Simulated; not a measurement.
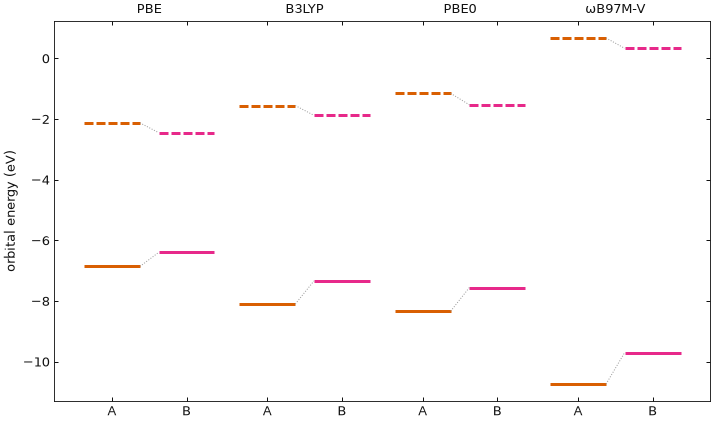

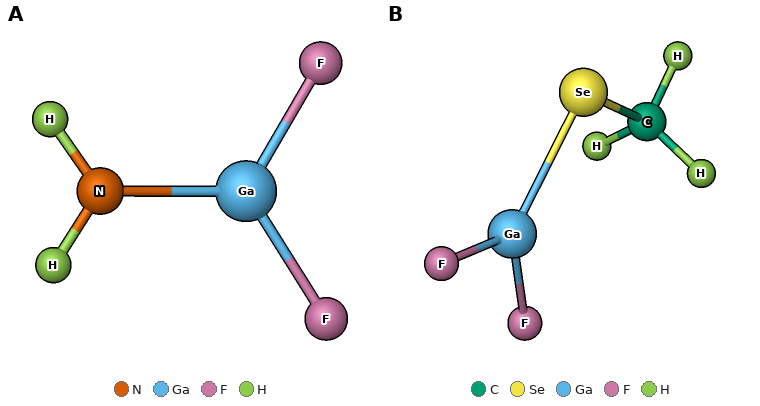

One change: A, GaNH₂F₂ (SMILES [NH2][Ga]([F])[F]), becomes B, CH₃F₂GaSe (SMILES C[Se][Ga]([F])[F]). NH₂ on Ga is replaced by CH₃Se (bound through Se). HOMO (solid) and LUMO (dashed) computed in def2-TZVPP at PBE0-D4/def2-TZVP geometries, both minima by their frequencies, gas phase. Empty levels above zero depend strongly on the basis.

Q: What does the change do to HOMO and LUMO?

A: PBE: the HOMO rises by 0.46 eV, the LUMO falls by 0.32 eV, and the separation goes from 4.74 to 3.95 eV. B3LYP: the HOMO rises by 0.76 eV, the LUMO falls by 0.32 eV, and the separation goes from 6.55 to 5.46 eV. PBE0: the HOMO rises by 0.78 eV, the LUMO falls by 0.38 eV, and the separation goes from 7.18 to 6.03 eV. ωB97M-V: the HOMO rises by 1.04 eV, the LUMO falls by 0.34 eV, and the separation goes from 11.41 to 10.03 eV.

Q: Do the functionals agree on the effect?

A: They agree on the direction for both levels; the HOMO shift lies between 0.46 and 1.04 eV and the LUMO shift between −0.38 and −0.32 eV, while the separations themselves differ by up to 6.7 eV between functionals.

Caveats: one conformer of each flexible molecule.
